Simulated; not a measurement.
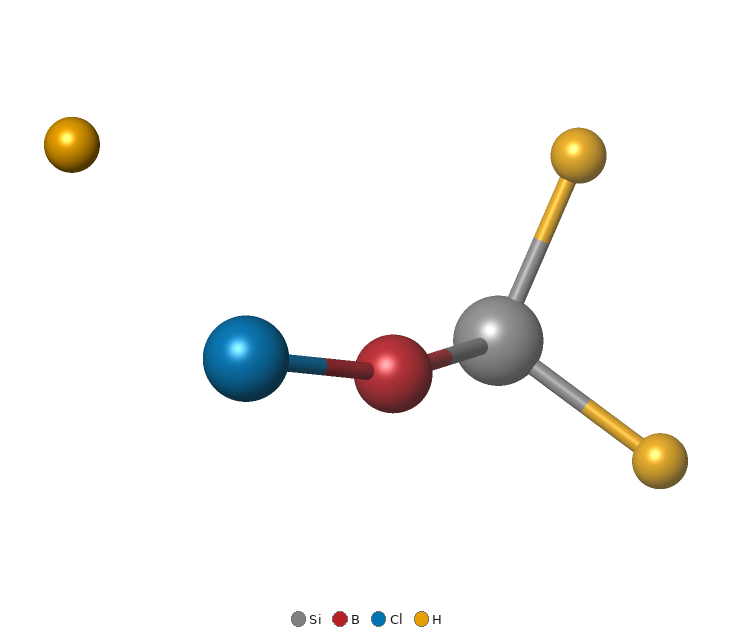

A ball-and-stick model of a molecule. Every bond is drawn as one stick, whatever its order.

State: charge −1, singlet. Computed geometry: PBE0-D4/def2-TZVPD optimisation. No frequency run is at hand to confirm it as a minimum.

Description:

Formula BClH₃Si⁻. Judged by distances it falls into 2 fragments: BClH2Si, H. The point group is C1. Coordination: 1 Si trigonal pyramidal; 1 B bent.

The PBE0-D4/def2-TZVPD run behind this (6 atoms in its input) took 33 s (wall time) on 2 threads of Arm Neoverse V2. The host was shared, and the program was a development build.
